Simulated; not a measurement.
# The self-interstitial C_i (4-fold void) in SiC (F-43m) at charge 0

One charge state (0) of a self-interstitial in SiC (F-43m), run in a cell of 54 host atoms with 1 C put in.

Main program and level: unnamed code; plane-wave PAW DFT, r2SCAN; relaxation and single points of a defect supercell.

## 1. The structure

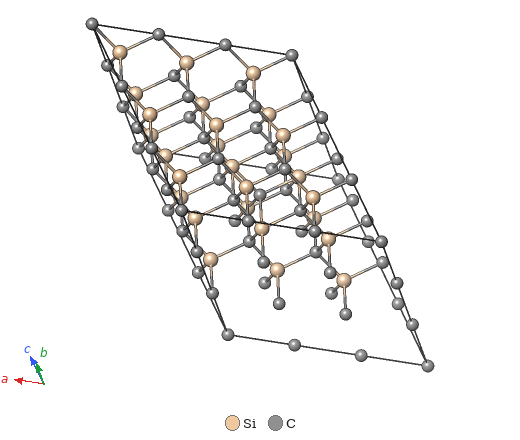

Start, viewed from a free direction; silicon light orange, carbon grey. Bonds to atoms that aren't drawn are left out. Some periodic images of atoms are drawn too.

The cell holds 55 atoms: 27 Si and 28 C. Cell: a = 9.242 Å, b = 9.242 Å, c = 9.242 Å, α = 60.0°, β = 60.0°, γ = 60.0°. It derives from SiC (space group F-43m). Nearest the centre at fractional (0.250, 0.917, 0.250): C55 at 0.00 Å, Si21 at 1.89 Å, Si3 at 1.89 Å, Si19 at 1.89 Å, Si33 at 1.89 Å, C4 at 2.18 Å, C20 at 2.18 Å, C2 at 2.18 Å.

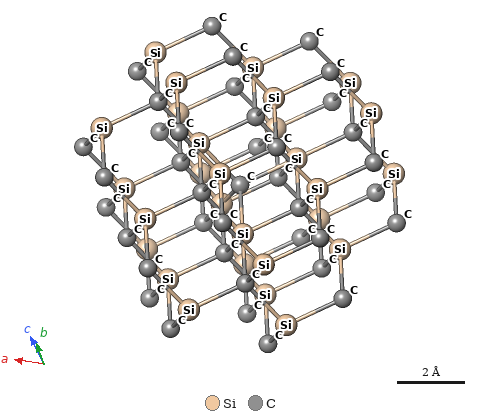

The atoms within 5 Å of the centre.

The host's dielectric constants go in as inputs: 7.06 for the electrons alone, 10.43 with the ions, computed on the host (DFPT, PBEsol, on the r2SCAN cell), and a cell off the functional's own equilibrium shifts the ionic part.

The cell's shortest repeat is 9.2 Å.

Spin is on, and the cell's moment is fixed at 2 μB.

## 2. Relaxation, r2SCAN

Each atom starts 0.05 Å or so off its site in a random direction: a symmetric start keeps its symmetry, and would miss off-centre moves and Jahn–Teller distortions. Forces are taken on a 2×2×2 shifted mesh. The moment is locked at 2 μB to get this spin state; other moments, where tried, are runs of their own.

The input, q0_M2.relax/input.yaml:

```yaml
crystal:
  lattice:
    - [0.0, 6.53488873, 6.53488873]
    - [6.53488873, 0.0, 6.53488873]
    - [6.53488873, 6.53488873, 0.0]
  atoms:
    - { symbol: Si, position: [0.0, 0.0, 0.0] }
    - { symbol: C, position: [0.08333333, 0.08333333, 0.08333333] }
    - { symbol: Si, position: [0.0, 0.0, 0.33333333] }
    - { symbol: C, position: [0.08333333, 0.08333333, 0.41666667] }
    - { symbol: Si, position: [0.0, 0.0, 0.66666667] }
    - { symbol: C, position: [0.08333333, 0.08333333, 0.75] }
    - { symbol: Si, position: [0.0, 0.33333333, 0.0] }
    - { symbol: C, position: [0.08333333, 0.41666667, 0.08333333] }
    - { symbol: Si, position: [0.0, 0.33333333, 0.33333333] }
    - { symbol: C, position: [0.08333333, 0.41666667, 0.41666667] }
    - { symbol: Si, position: [0.0, 0.33333333, 0.66666667] }
    - { symbol: C, position: [0.08333333, 0.41666667, 0.75] }
    - { symbol: Si, position: [0.0, 0.66666667, 0.0] }
    - { symbol: C, position: [0.08333333, 0.75, 0.08333333] }
    - { symbol: Si, position: [0.0, 0.66666667, 0.33333333] }
    - { symbol: C, position: [0.08333333, 0.75, 0.41666667] }
    - { symbol: Si, position: [0.0, 0.66666667, 0.66666667] }
    - { symbol: C, position: [0.08333333, 0.75, 0.75] }
    - { symbol: Si, position: [0.33333333, 0.0, 0.0] }
    - { symbol: C, position: [0.41666667, 0.08333333, 0.08333333] }
    - { symbol: Si, position: [0.33333333, 0.0, 0.33333333] }
    - { symbol: C, position: [0.41666667, 0.08333333, 0.41666667] }
    - { symbol: Si, position: [0.33333333, 0.0, 0.66666667] }
    - { symbol: C, position: [0.41666667, 0.08333333, 0.75] }
    - { symbol: Si, position: [0.33333333, 0.33333333, 0.0] }
    - { symbol: C, position: [0.41666667, 0.41666667, 0.08333333] }
    - { symbol: Si, position: [0.33333333, 0.33333333, 0.33333333] }
    - { symbol: C, position: [0.41666667, 0.41666667, 0.41666667] }
    - { symbol: Si, position: [0.33333333, 0.33333333, 0.66666667] }
    - { symbol: C, position: [0.41666667, 0.41666667, 0.75] }
    - { symbol: Si, position: [0.33333333, 0.66666667, 0.0] }
    - { symbol: C, position: [0.41666667, 0.75, 0.08333333] }
    - { symbol: Si, position: [0.33333333, 0.66666667, 0.33333333] }
    - { symbol: C, position: [0.41666667, 0.75, 0.41666667] }
    - { symbol: Si, position: [0.33333333, 0.66666667, 0.66666667] }
    - { symbol: C, position: [0.41666667, 0.75, 0.75] }
    - { symbol: Si, position: [0.66666667, 0.0, 0.0] }
    - { symbol: C, position: [0.75, 0.08333333, 0.08333333] }
    - { symbol: Si, position: [0.66666667, 0.0, 0.33333333] }
    - { symbol: C, position: [0.75, 0.08333333, 0.41666667] }
    - { symbol: Si, position: [0.66666667, 0.0, 0.66666667] }
    - { symbol: C, position: [0.75, 0.08333333, 0.75] }
    - { symbol: Si, position: [0.66666667, 0.33333333, 0.0] }
    - { symbol: C, position: [0.75, 0.41666667, 0.08333333] }
    - { symbol: Si, position: [0.66666667, 0.33333333, 0.33333333] }
    - { symbol: C, position: [0.75, 0.41666667, 0.41666667] }
    - { symbol: Si, position: [0.66666667, 0.33333333, 0.66666667] }
    - { symbol: C, position: [0.75, 0.41666667, 0.75] }
    - { symbol: Si, position: [0.66666667, 0.66666667, 0.0] }
    - { symbol: C, position: [0.75, 0.75, 0.08333333] }
    - { symbol: Si, position: [0.66666667, 0.66666667, 0.33333333] }
    - { symbol: C, position: [0.75, 0.75, 0.41666667] }
    - { symbol: Si, position: [0.66666667, 0.66666667, 0.66666667] }
    - { symbol: C, position: [0.75, 0.75, 0.75] }
    - { symbol: C, position: [0.25, 0.916667, 0.25] }
  host:
    repeats: [3, 3, 3]
    atoms:
      - { symbol: Si, position: [0.0, 0.0, 0.0] }
      - { symbol: C, position: [0.25, 0.25, 0.25] }
basis:
  ecutwfc: 500
  xc_grid: 2
hamiltonian:
  xc: r2scan
  pseudopotentials: { kind: paw, paw: { folder: soft_1 } }
kpoints:
  mp_grid: { grid: [2, 2, 2], shift: [0.5, 0.5, 0.5] }
magnetization:
  spin_polarized: true
  initial_magnetization: 2
  spin_locking: { lock_magnetization: hard }
scf:
  occupations: { method: fixed }
  max_iter: 100
output:
  forces: true
  charged_corrections:
    epsilon: 7.06
    static_epsilon: 10.43
    defect_position: [0.25, 0.916667, 0.25]
relax:
  f_tol: 0.02
  max_steps: 80
  random_displacement: { amplitude: 0.05, seed: 3600 }
checkpoint:
  write: "../q0_M2.relax.run"
  compress: false
  write_wavefunctions: true
  write_every: 100000
```

On the command line:

```console
$ dft run input.yaml --threads 4 --pin off --max-ram 7536MiB --backend cpu --events-out ev --progress --plain --runs-dir out
```

Numbers of over 12 decimals in the logs are rounded to 6 here.

Log:

```text
[... repeated set-up lines and file paths are left out, and long positions are rounded to six places ...]
Warning: This run holds its total moment fixed (magnetization.spin_locking.lock_magnetization: hard) and mixes its density by anderson or broyden (scf.mixing.algorithm, typed or taken by auto). [...]
Engine: dft, aarch64-unknown-linux-gnu
Pseudopotentials: kind: paw
Pseudopotential: Si, paw, valence charge 4, recommended cutoff 500 eV (meta_gga), soft_1/Si.paw
Pseudopotential: C, paw, valence charge 4, recommended cutoff 500 eV (meta_gga), soft_1/C.paw
Functional definition: r2SCAN
  parameter k0 = 0.174
  parameter k1 = 0.065
  parameter a1 = 4.9479
  exchange = r2scan_x(k0 = k0, k1 = k1, a1 = a1)
  correlation = r2scan_c
Crystal: 55 atoms, lattice volume = 558.142 Å³
Basis set: ecut = 500 eV, 14163 PW (Γ), exchange–correlation on 144×144×144 points (8 copies of the dense FFT grid, shifted against one another)
Bands: 166, of which v1, the nominal top of the filled ones, is band 110 counted from 1 (109 counted from 0)
Symmetry: 1 space group operations
k-points: 4 of 8 (time reversal used)
Non-local potential: Si, projectors of the file, l = 0: 2, l = 1: 2, l = 2: 1
Non-local potential: C, projectors of the file, l = 0: 2, l = 1: 2, l = 2: 1
PAW form: soft (Blöchl's): semilocal exchange-correlation on the pseudo side does not see the compensation charge
PAW frozen core: Si, regenerated for the run's functional (the file was generated under x = pbe(κ = 0.804, μ = 0.219515), c = pbe(β = 0.066725))
PAW frozen core: C, regenerated for the run's functional (the file was generated under x = pbe(κ = 0.804, μ = 0.219515), c = pbe(β = 0.066725))
PAW one-centre angular grid: Si, 302 points (default); XC on 160 Gauss nodes
PAW one-centre angular grid: C, 302 points (default); XC on 219 of its mesh's 2255 points in the sphere
Initial density: superposition of atomic densities (chi_scale 0.1, normalization cell)
Starting moments: Σ|m| = 2 μB on 55 of 55 sites
Initial wavefunctions: pseudopotential atomic-orbital guess
Functional: x = r2scan, c = r2scan; τ floored in thin density (d = 2e-4 eV/Å³)
SCF iter   1: F=—  HF=-24340.725128 eV  |F-HF|=—  |Δ(HF+E_count)|=         —  Δρ=7.33e-2 (↑7.33e-2 ↓7.15e-2)  dr2=1.43e2  dr2_τ=3.82e0  dr2_m=4.54e-1  M=2.000 μB ∫|m|=2.005 μB  β_m=1.20  ethr=3.10e-3  ⟨swp⟩=5.0  Hψ=4632  notcnv=0  defer=420
preconditioner: auto → Resta (q_TF=auto, 2.336 Å⁻¹)  ε∞=3.9  [insulator: Δε(μ)=0.169 eV  Ē_g=13.683 eV  n_scr=112 (ndim 8)  ℏωp=23.3 eV  f_vac=0.000  ε∞_Penn≈3.9]
spin=Collinear: Resta preconditioning applied to the charge; magnetization (m = ρ↑ − ρ↓) channel mixes plain (no charge-response kernel on spin).
SCF iter   2: F=—  HF=-24313.304536 eV  |F-HF|=—  |Δ(HF+E_count)|=    2.74e1  Δρ=4.22e-2 (↑4.22e-2 ↓4.21e-2)  dr2=4.76e1  dr2_τ=1.90e-1  dr2_m=6.27e-3  M=2.000 μB ∫|m|=2.141 μB  β_m=1.20  ethr=3.10e-3  ⟨swp⟩=3.0  Hψ=2333  notcnv=0  defer=426  κ⁻¹=1.0e0(r=1)
SCF iter   3: F=—  HF=-24304.416864 eV  |F-HF|=—  |Δ(HF+E_count)|=    8.89e0  Δρ=1.60e-2 (↑1.58e-2 ↓1.60e-2)  dr2=3.89e0  dr2_τ=1.99e-2  dr2_m=1.37e-2  M=2.000 μB ∫|m|=2.205 μB  β_m=1.20  ethr=3.10e-3  ⟨swp⟩=3.1  Hψ=1990  notcnv=0  defer=428  κ⁻¹=6.3e-2(r=2)
SCF iter   4: F=—  HF=-24304.873555 eV  |F-HF|=—  |Δ(HF+E_count)|=   4.57e-1  Δρ=1.05e-2 (↑1.05e-2 ↓1.05e-2)  dr2=1.38e0  dr2_τ=7.46e-3  dr2_m=9.94e-4  M=2.000 μB ∫|m|=2.158 μB  β_m=1.20  ethr=1.77e-3  ⟨swp⟩=3.0  Hψ=2175  notcnv=0  defer=428  κ⁻¹=3.7e-3(r=3)
SCF iter   5: F=—  HF=-24305.086696 eV  |F-HF|=—  |Δ(HF+E_count)|=   2.13e-1  Δρ=1.71e-3 (↑1.71e-3 ↓1.63e-3)  dr2=3.11e-2  dr2_τ=8.38e-4  dr2_m=5.20e-3  M=2.000 μB ∫|m|=2.129 μB  β_m=1.20  ethr=6.27e-4  ⟨swp⟩=3.0  Hψ=1830  notcnv=0  defer=430  κ⁻¹=2.8e-4(r=4)
SCF iter   6: F=—  HF=-24305.107153 eV  |F-HF|=—  |Δ(HF+E_count)|=   2.05e-2  Δρ=7.64e-4 (↑7.64e-4 ↓7.28e-4)  dr2=9.46e-3  dr2_τ=5.93e-5  dr2_m=1.01e-4  M=2.000 μB ∫|m|=2.140 μB  β_m=1.20  ethr=1.41e-5  ⟨swp⟩=3.2  Hψ=1955  notcnv=0  defer=432  κ⁻¹=9.3e-5(r=5)
SCF iter   7: F=—  HF=-24305.107865 eV  |F-HF|=—  |Δ(HF+E_count)|=   7.12e-4  Δρ=4.81e-4 (↑4.78e-4 ↓4.81e-4)  dr2=2.71e-3  dr2_τ=3.19e-5  dr2_m=5.41e-5  M=2.000 μB ∫|m|=2.142 μB  β_m=1.20  ethr=4.30e-6  ⟨swp⟩=2.5  Hψ=2128  notcnv=0  defer=432  κ⁻¹=2.6e-5(r=6)
SCF iter   8: F=—  HF=-24305.108703 eV  |F-HF|=—  |Δ(HF+E_count)|=   8.37e-4  Δρ=2.33e-4 (↑2.33e-4 ↓2.32e-4)  dr2=6.43e-4  dr2_τ=5.95e-6  dr2_m=5.52e-6  M=2.000 μB ∫|m|=2.139 μB  β_m=1.20  ethr=1.23e-6  ⟨swp⟩=2.0  Hψ=1819  notcnv=0  defer=432  κ⁻¹=2.7e-6(r=7)
SCF iter   9: F=—  HF=-24305.109009 eV  |F-HF|=—  |Δ(HF+E_count)|=   3.06e-4  Δρ=6.56e-5 (↑6.56e-5 ↓6.08e-5)  dr2=6.67e-5  dr2_τ=5.97e-7  dr2_m=1.56e-6  M=2.000 μB ∫|m|=2.139 μB  β_m=1.20  ethr=2.92e-7  ⟨swp⟩=2.0  Hψ=1811  notcnv=0  defer=432  κ⁻¹=4.6e-7(r=8)
SCF iter  10: F=—  HF=-24305.109035 eV  |F-HF|=—  |Δ(HF+E_count)|=   2.66e-5  Δρ=3.03e-5 (↑2.41e-5 ↓3.03e-5)  dr2=1.19e-5  dr2_τ=9.89e-8  dr2_m=3.37e-7  M=2.000 μB ∫|m|=2.139 μB  β_m=1.20  ethr=3.03e-8  ⟨swp⟩=2.0  Hψ=1801  notcnv=0  defer=432  κ⁻¹=3.1e-7(r=8)
SCF iter  11: F=-24305.109037 eV  HF=-24305.109037 eV  |F-HF|=4.84e-7  |Δ(HF+E_count)|=   1.73e-6  Δρ=1.35e-5 (↑1.16e-5 ↓1.35e-5)  dr2=2.29e-6  dr2_τ=1.24e-8  dr2_m=6.14e-8  M=2.000 μB ∫|m|=2.139 μB  ethr=4.55e-9  ⟨swp⟩=4.0  Hψ=3782  notcnv=0
SCF 1 converged in 11 iterations: F = -24305.109037 eV  dr2 = 2.29e-6
  greatest PAW one-centre occupation: 0.795 electrons in one spin orbital (limit 2), on the C atom at site 54 (counted from 0), in its partial waves of l = 0
relax step   1: F+E_penalty+E_count = -24305.10903664 eV  Δ(F+E_penalty+E_count) = +0.000e0 eV  max|allowed force component| = 4.409e0 eV/Å  Δτ_max = 0.0000 Å  (11 SCF iters, dr2 threshold 1.00e-5 eV, accepted)
[... the SCF cycles and remarks between the steps are left out from here to the last step ...]
relax step   2: F+E_penalty+E_count = -24307.12263918 eV  Δ(F+E_penalty+E_count) = -2.014e0 eV  max|allowed force component| = 2.455e0 eV/Å  Δτ_max = 0.1040 Å  (7 SCF iters, dr2 threshold 1.00e-4 eV, accepted)
relax step   3: F+E_penalty+E_count = -24307.51718821 eV  Δ(F+E_penalty+E_count) = -3.945e-1 eV  max|allowed force component| = 2.256e0 eV/Å  Δτ_max = 0.1358 Å  (8 SCF iters, dr2 threshold 1.00e-4 eV, accepted)
relax step   4: F+E_penalty+E_count = -24307.88969995 eV  Δ(F+E_penalty+E_count) = -3.725e-1 eV  max|allowed force component| = 1.184e0 eV/Å  Δτ_max = 0.1235 Å  (7 SCF iters, dr2 threshold 1.00e-4 eV, accepted)
[...]
relax step  10: F+E_penalty+E_count = -24310.01042081 eV  Δ(F+E_penalty+E_count) = -4.176e-1 eV  max|allowed force component| = 8.068e-1 eV/Å  Δτ_max = 0.1953 Å  (7 SCF iters, dr2 threshold 1.00e-4 eV, accepted)
relax step  11: F+E_penalty+E_count = -24310.40058445 eV  Δ(F+E_penalty+E_count) = -3.902e-1 eV  max|allowed force component| = 2.819e-1 eV/Å  Δτ_max = 0.2000 Å  (7 SCF iters, dr2 threshold 1.00e-4 eV, accepted)
relax step  12: F+E_penalty+E_count = -24310.47277271 eV  Δ(F+E_penalty+E_count) = -7.219e-2 eV  max|allowed force component| = 1.233e-1 eV/Å  Δτ_max = 0.1626 Å  (8 SCF iters, dr2 threshold 9.71e-6 eV, accepted)
relax step  13: F+E_penalty+E_count = -24310.47089829 eV  Δ(F+E_penalty+E_count) = +1.874e-3 eV  max|allowed force component| = 9.818e-2 eV/Å  Δτ_max = 0.0923 Å  (9 SCF iters, dr2 threshold 1.85e-6 eV, rejected (line search))
relax step  14: F+E_penalty+E_count = -24310.47522808 eV  Δ(F+E_penalty+E_count) = -2.455e-3 eV  max|allowed force component| = 1.830e-1 eV/Å  Δτ_max = 0.0343 Å  (11 SCF iters, accepted)
relax step  15: F+E_penalty+E_count = -24310.47557710 eV  Δ(F+E_penalty+E_count) = -3.490e-4 eV  max|allowed force component| = 5.740e-2 eV/Å  Δτ_max = 0.0371 Å  (7 SCF iters, dr2 threshold 6.40e-6 eV, accepted)
relax step  16: F+E_penalty+E_count = -24310.47634789 eV  Δ(F+E_penalty+E_count) = -7.708e-4 eV  max|allowed force component| = 9.070e-2 eV/Å  Δτ_max = 0.0264 Å  (9 SCF iters, accepted)
relax step  17: F+E_penalty+E_count = -24310.47639578 eV  Δ(F+E_penalty+E_count) = -4.789e-5 eV  max|allowed force component| = 5.321e-2 eV/Å  Δτ_max = 0.0107 Å  (7 SCF iters, dr2 threshold 8.09e-7 eV, accepted)
relax step  18: F+E_penalty+E_count = -24310.47654142 eV  Δ(F+E_penalty+E_count) = -1.456e-4 eV  max|allowed force component| = 1.294e-2 eV/Å  Δτ_max = 0.0046 Å  (6 SCF iters, dr2 threshold 9.74e-7 eV, accepted)
iter 1 solved again at ethr=1.23e-10 eV; its pass at ethr=3.10e-3 eV (dr2=2.70e-7 eV) is discarded
SCF iter   1: F=—  HF=-24310.476541 eV  |F-HF|=—  |Δ(HF+E_count)|=         —  Δρ=4.20e-6 (↑4.16e-6 ↓4.20e-6)  dr2=2.69e-7  dr2_τ=1.61e-9  dr2_m=3.46e-9  M=2.000 μB ∫|m|=2.095 μB  β_m=1.20  ethr=1.23e-10  ⟨swp⟩=1.0  Hψ=3128  notcnv=0  defer=410
SCF iter   2: F=—  HF=-24310.476541 eV  |F-HF|=—  |Δ(HF+E_count)|=   3.83e-8  Δρ=3.12e-6 (↑3.05e-6 ↓3.12e-6)  dr2=1.42e-7  dr2_τ=7.68e-10  dr2_m=1.92e-10  M=2.000 μB ∫|m|=2.095 μB  β_m=1.20  ethr=1.22e-10  ⟨swp⟩=2.0  Hψ=948  notcnv=0  defer=410  κ⁻¹=1.0e0(r=1)
SCF iter   3: F=-24310.476541 eV  HF=-24310.476541 eV  |F-HF|=6.84e-9  |Δ(HF+E_count)|=   5.00e-8  Δρ=1.13e-6 (↑1.13e-6 ↓1.05e-6)  dr2=1.82e-8  dr2_τ=1.81e-10  dr2_m=5.46e-10  M=2.000 μB ∫|m|=2.095 μB  ethr=4.55e-11  ⟨swp⟩=4.0  Hψ=3686  notcnv=0
SCF 19 converged in 3 iterations: F = -24310.476541 eV  dr2 = 1.82e-8
relax step  19: F+E_penalty+E_count = -24310.47654148 eV  Δ(F+E_penalty+E_count) = -6.143e-8 eV  max|allowed force component| = 1.275e-2 eV/Å  Δτ_max = 0.0000 Å  (3 SCF iters, accepted)
NSCF: frozen V_eff on 4 k-points
the band table was solved once a step of the walk had ended and its energy, with any forces and stress, was formed, with the checks that follow a solve (7652 applications of the Hamiltonian). They found nothing against the state; [...]
iter 1 solved again at ethr=8.27e-12 eV; its pass at ethr=3.10e-3 eV (dr2=1.82e-8 eV) is discarded
SCF iter   1: F=—  HF=-24310.476541 eV  |F-HF|=—  |Δ(HF+E_count)|=         —  Δρ=1.13e-6 (↑1.13e-6 ↓1.05e-6)  dr2=1.82e-8  dr2_τ=1.81e-10  dr2_m=5.46e-10  M=2.000 μB ∫|m|=2.095 μB  β_m=1.20  ethr=8.27e-12  ⟨swp⟩=1.0  Hψ=3688  notcnv=0
SCF iter   2: F=-24310.476541 eV  HF=-24310.476541 eV  |F-HF|=4.45e-9  |Δ(HF+E_count)|=   4.36e-9  Δρ=8.08e-7 (↑8.08e-7 ↓7.95e-7)  dr2=1.05e-8  dr2_τ=5.50e-11  dr2_m=2.39e-11  M=2.000 μB ∫|m|=2.095 μB  ethr=8.27e-12  ⟨swp⟩=3.0  Hψ=2902  notcnv=0
SCF 20 converged in 2 iterations: F = -24310.476541 eV  dr2 = 1.05e-8
NSCF: frozen V_eff on 4 k-points
the band table was solved once a step of the walk had ended and its energy, with any forces and stress, was formed, with the checks that follow a solve (4926 applications of the Hamiltonian). They found nothing against the state; [...]
SCF converged after 2 iterations
Stability not checked: this state was not tested for a lower state beside it, because the mixer in use, unlike msr1, does not test its closes by its own steps (another_mixer; see scf.mixing.algorithm and scf.lower_state_search)
Magnetization: 2.0000 μB (111.0000 up, 109.0000 down)
Absolute magnetization: 2.0953 μB (∫|ρ↑−ρ↓|, with the PAW one-centre terms)
Spin contamination: 0.0137 ħ² per cell (⟨S²⟩ above its minimum at these occupations)
Per-site moments (μB) at R_I (Å): [(0.000715292, 0.775230), (0.018860, 0.760477), (0.016794, 0.728906), [... 52 left out ...]
Free energy (F): -24310.476541 eV
Harris-Foulkes:  -24310.476541 eV  (|F-HF|=4.45e-9)
Internal energy: -24310.476541 eV  (E = F + TS)
E sigma→0 (E₀):  -24310.476541 eV
Fermi energy:    11.302173 (↑ 11.302173, ↓ 9.345696) eV
--- Per-component energies (eV) ---
  E_band       = 721.503415
  E_kinetic    = 3728.649379
  E_local      = -2692.018906  (includes V_loc(G=0)·N_el)
  E_nonlocal   = 1218.796132
  E_hartree    = 917.111227
  E_xc         = -2793.850065
  E_vxc        = -3256.179114  (∫ρ·V_xc dr)
  E_paw        = -16841.891459  (= ΣΔE_a)
  E_vpaw       = -263.717620  (= ΣTr[D̂ρ^β])
  E_aug_tail   = 0.000397  (compensation charges beyond the density's cutoff)
  E_vtau       = 151.750431  (kinetic-family band-sum trace: ∫τ·v_τ [+ j·A + Jᵃ·Aᵃ] dr)
  E_ewald      = -7844.515884
  E_core_change = -2.757362  (= ΣΔE_core)
  E_smearing   = -0.000000  (= −TS)
  E_closure    = 0.000000  (closes the sum)
  Σ components = -24310.476541   (vs F -24310.476541, Δ=0.00e0)
--- Forces (eV/Å), atoms counted from 1 ---
  atom   1  Si     0.00013678    -0.00260567     0.00383272
  atom   2  C      0.00524123     0.00399984     0.00283828
  atom   3  Si     0.00157547    -0.00553960     0.00803015
  atom   4  C      0.00077308    -0.00638589     0.00375244
  [... 11 atoms left out ...]
  atom  16  C     -0.01123678    -0.01281224    -0.00834623
  [... 2 atoms left out ...]
  atom  19  Si    -0.00039776    -0.00269936    -0.00036726
  atom  20  C      0.00096190    -0.00039979    -0.00159622
  atom  21  Si    -0.00048315    -0.00097012     0.00117290
  [... 11 atoms left out ...]
  atom  33  Si    -0.00467744    -0.00217837     0.00653648
  atom  34  C     -0.00092348    -0.00070519    -0.00126585
  [... 20 atoms left out ...]
  atom  55  C     -0.00178239     0.00466977     0.00444547
  max |Σ_I F_I| component: 3.56e-3 eV/Å
--- Band table (eV; the first three rows and the last of 8) ---
  k-point 0 ↑: bands = ["-7.0219", "-6.1240", "-5.4307", "-4.9074", [... 158 left out ...] "18.4117", "18.5062", "18.6361", "18.6850"]
  k-point 1 ↑: bands = ["-6.8630", "-6.1435", "-5.7550", "-5.3907", [... 158 left out ...] "18.2090", "18.3233", "18.3721", "18.4116"]
  [... further k-points left out ...]
--- Relaxed structure (19 steps of the walk, 18 accepted, 0 SCFs on fresh bases) ---
  F+E_penalty+E_count = -24310.47654148 eV   max|allowed force component| = 1.275e-2 eV/Å
  atoms:
    - { symbol: Si, position: [0.002142, 0.003296, -0.001472] }
    - { symbol: C, position: [0.086736, 0.092757, 0.073364] }
    - { symbol: Si, position: [0.005957, 0.029610, 0.317585] }
    - { symbol: C, position: [0.087867, 0.095539, 0.413615] }
    [... 11 atoms left out ...]
    - { symbol: C, position: [0.030036, 0.705978, 0.461608] }
    [... 2 atoms left out ...]
    - { symbol: Si, position: [0.337567, 0.004816, -0.005678] }
    - { symbol: C, position: [0.419729, 0.087211, 0.080045] }
    - { symbol: Si, position: [0.338401, 0.005692, 0.330161] }
    [... 11 atoms left out ...]
    - { symbol: Si, position: [0.364382, 0.671740, 0.316848] }
    - { symbol: C, position: [0.428142, 0.755333, 0.413272] }
    [... 20 atoms left out ...]
    - { symbol: C, position: [0.139592, 0.803957, 0.370867] }
```

Wall time 17 min (4 threads of Arm Neoverse V1, shared host); peak memory 3.3 GiB; 68 min of CPU time.

[end of part 1 of 2]

[Logs are printed without paths, hosts, clocks, repeated set-up lines and the standing remarks that a program may print on its own settings, such as how far it seeks lower states.]

[Hosts, paths, dates, database ids (printed as entryN), source tags and the programs' standing remarks are cut or masked in the printed files.]

[A defect's name tells the site on which it was built; relaxed atoms can leave that site.]

[For some hosts the program warned that the k-mesh of the response run may be too coarse for force constants and the static dielectric constant; such warnings are not shown here.]
